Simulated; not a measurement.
# How the lattice of KF takes up heat

A single layer of KF with a square cell, 2.6 Å from its lowest to its highest nuclei, with a = 3.582 Å in the plane. The phonons behind the curve were computed with LDA by density-functional perturbation theory on 4 × 4 × 1 wavevectors (a plane-wave cutoff of 420 eV and 8 × 8 × 1 k-points).

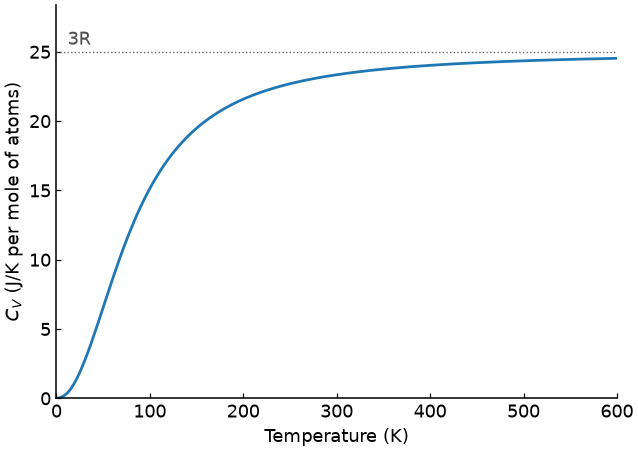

At 300 K the heat capacity is 23.3 J/K per mole of atoms, 94 % of the classical 3R = 24.9. Half of 3R is reached at 81 K and 90 % at 236 K. The highest phonon frequency is 319 cm⁻¹, which corresponds to 459 K: far below that temperature the stiffest modes are hardly excited. The calculation is harmonic and at constant volume, so a measured heat capacity at constant pressure lies somewhat higher at high temperature.

The run (DFPT phonons, LDA, KF, 4 atoms, k-mesh 8×8×1, cutoff 420 eV, q-mesh 4×4×1) took 3.8 min on 8 threads of Arm Neoverse V1, shared host.
